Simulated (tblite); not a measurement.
**Dissociation calculation, with input and output: C3H9F3OSi2**

- system: C3H9F3OSi2, SMILES CO[SiH2]CC[Si](F)(F)F
- method: GFN1-xTB, U-SCC (tblite 0.8.0)

The geometry comes from this level: PBE0-D4/def2-TZVP.

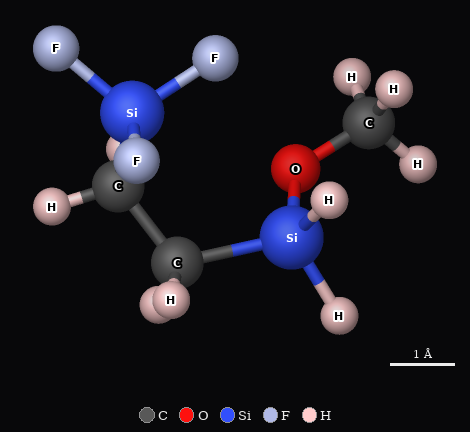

Figure 1. The input geometry (ball-and-stick view, seen at a tilt). Bond lengths as drawn: C–C 1.54 Å, C–H 1.09 to 1.10 Å, C–O 1.41 Å, C–Si 1.84 to 1.87 Å, F–Si 1.58 Å, H–Si 1.49 Å and O–Si 1.64 Å.

### Input file (calc.py)
```python
"""GFN1-xTB bond snapping energies"""
import json
import numpy as np
from tblite.interface import Calculator
from rdkit import Chem

mol = Chem.MolFromMolFile("molecule.sdf", removeHs=False, sanitize=False)
symbols = [a.GetSymbol() for a in mol.GetAtoms()]
numbers = np.array([a.GetAtomicNum() for a in mol.GetAtoms()])
positions = mol.GetConformer().GetPositions() / 0.52917721

def run(atoms, charge, uhf):
    calculator = Calculator("GFN1-xTB", numbers[atoms], positions[atoms], charge=charge, uhf=uhf)
    calculator.set("verbosity", 0)
    calculator.add("spin-polarization", 1.0)
    return calculator.singlepoint()

res = run(list(range(len(numbers))), 0, 0)
a, b = [0, 1, 2, 3, 4, 5, 6, 7, 8, 9, 10, 12, 13, 14, 15, 16, 17], [11]  # atoms on either side of the bond
channels = [[0, 1, 0, 1], [1, 0, -1, 0]]  # charge and unpaired electrons of a, then of b
print(f"whole molecule: E = {res.get('energy'):.8f} Eh")
print("fragment a:", " ".join(symbols[i] for i in a), "  fragment b:", " ".join(symbols[i] for i in b))
de = []
for qa, na, qb, nb in channels:
    ea, eb = run(a, qa, na).get("energy"), run(b, qb, nb).get("energy")
    de.append(float(ea + eb - res.get("energy")))
    print(f"a({qa:+d}, {na}) + b({qb:+d}, {nb}): E(a) = {ea:.6f}, E(b) = {eb:.6f} Eh, snapping energy {de[-1] * 627.5095:.3f} kcal/mol")
out = {k: np.asarray(res.get(k)).tolist() for k in ("energy", "gradient", "charges", "dipole", "orbital-energies", "orbital-occupations")}
out.update(symbols=symbols, positions=(positions * 0.529177210903).tolist(), snap=de)
json.dump(out, open("results.json", "w"))
```

### File molecule.sdf
```

     RDKit          3D

 18 17  0  0  0  0  0  0  0  0999 V2000
   -1.7674   -1.6796   -1.5556 C   0  0  0  0  0  0  0  0  0  0  0  0
   -0.9959   -0.5366   -1.2697 O   0  0  0  0  0  0  0  0  0  0  0  0
   -1.3058    0.4780   -0.0144 Si  0  0  0  0  0  4  0  0  0  0  0  0
    0.1860    1.5977    0.1232 C   0  0  0  0  0  0  0  0  0  0  0  0
    1.5447    0.8842    0.0595 C   0  0  0  0  0  0  0  0  0  0  0  0
    1.9238   -0.2682    1.4390 Si  0  0  0  0  0  4  0  0  0  0  0  0
    1.0793   -1.6024    1.3797 F   0  0  0  0  0  0  0  0  0  0  0  0
    1.6394    0.3909    2.8474 F   0  0  0  0  0  0  0  0  0  0  0  0
    3.4459   -0.6903    1.4198 F   0  0  0  0  0  0  0  0  0  0  0  0
   -2.7764   -1.4087   -1.8866 H   0  0  0  0  0  0  0  0  0  0  0  0
   -1.8484   -2.3355   -0.6815 H   0  0  0  0  0  0  0  0  0  0  0  0
   -1.2775   -2.2322   -2.3589 H   0  0  0  0  0  0  0  0  0  0  0  0
   -1.5175   -0.3110    1.2327 H   0  0  0  0  0  0  0  0  0  0  0  0
   -2.5320    1.2889   -0.2623 H   0  0  0  0  0  0  0  0  0  0  0  0
    0.1225    2.3276   -0.6906 H   0  0  0  0  0  0  0  0  0  0  0  0
    0.0910    2.1726    1.0510 H   0  0  0  0  0  0  0  0  0  0  0  0
    2.3614    1.6154    0.0363 H   0  0  0  0  0  0  0  0  0  0  0  0
    1.6268    0.3091   -0.8690 H   0  0  0  0  0  0  0  0  0  0  0  0
  2  1  1  0
  3  2  1  0
  4  3  1  0
  5  4  1  0
  6  5  1  0
  7  6  1  0
  8  6  1  0
  9  6  1  0
 10  1  1  0
 11  1  1  0
 12  1  1  0
 13  3  1  0
 14  3  1  0
 15  4  1  0
 16  4  1  0
 17  5  1  0
 18  5  1  0
M  END
$$$$
```

Launched with:
```bash
python calc.py
```

### What the program printed
```
whole molecule: E = -35.32439456 Eh
fragment a: C O Si C C Si F F F H H H H H H H H   fragment b: H
a(+0, 1) + b(+0, 1): E(a) = -34.700908, E(b) = -0.437242 Eh, snapping energy 116.870 kcal/mol
a(+1, 0) + b(-1, 0): E(a) = -34.199301, E(b) = -0.567809 Eh, snapping energy 349.701 kcal/mol
```

### Key numbers

- outcome: converged
- total energy: −35.324395 hartree
- basis functions: 64
- largest force: 1.285 eV/Å
- HOMO: −11.46 eV
- LUMO: −4.75 eV
- dipole moment: 2.58 D
- hardware: 1 thread of Intel Xeon @ 2.50GHz (Skylake/Cascade Lake), 189 GiB of memory available, shared host
- wall time: 1.6 s
- peak memory: 0.07 GiB
